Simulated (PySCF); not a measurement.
# C$_{5}$H$_{9}$NOSi (SMILES CC[C@H](C#N)C(=O)[SiH3]): what the fields show

```xyz
17

C    -2.3503    0.2778    0.1706
C    -0.9055    0.5356   -0.2402
C    -0.1198   -0.7769   -0.3862
C    -0.0575   -1.4814    0.8675
N     0.0070   -2.0412    1.8628
C     1.3221   -0.5117   -0.8412
O     1.7555   -1.0577   -1.8255
Si    2.4197    0.6972    0.1815
H    -2.8555   -0.3445   -0.5653
H    -2.3879   -0.2284    1.1330
H    -2.8908    1.2177    0.2529
H    -0.4170    1.1654    0.5073
H    -0.8790    1.0606   -1.1977
H    -0.6077   -1.4306   -1.1215
H     2.0717    2.0460   -0.2704
H     3.8029    0.3661   -0.1290
H     2.0851    0.5181    1.5915
```

Geometry: GFN2-xTB.

These are results of PBE0/pcSseg-1, SCF density, gas phase, non-relativistic (PySCF), not measurements.

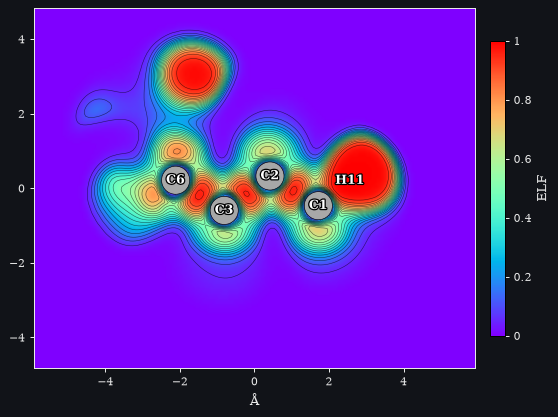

Figure 1. Electron localisation function on the plane of atoms C2, C3 and C6. Grey discs cover the atomic cores.

**Describe what can be read from this map.**

- Atoms in the plane: C and H.
- C–H (1.09 Å): the ELF climbs to about 1 towards the hydrogen, as it does in any bond to H: a covalent bond by its length.
- C–C (1.52 Å): the ELF peaks at about 0.95 between the atoms (a covalent bond).

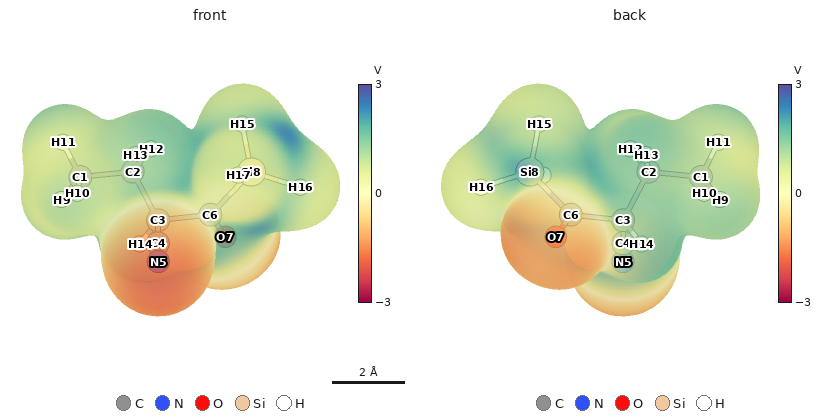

Figure 2. The electrostatic potential painted on the density surface at 0.004 e/bohr³, seen from the front and from behind; red is negative and blue positive.

**Describe the electrostatic potential map.**

The most negative region (about −1.9 V) lies over N5, the most positive (about +2.3 V) over Si8. N5 is a likely acceptor of a hydrogen bond.

Cost: the PBE0/pcSseg-1 NMR shielding run behind this (17 atoms in its input) took 87 s on one thread of AMD EPYC, with a peak memory of 0.84 GiB. The host was shared with other jobs.
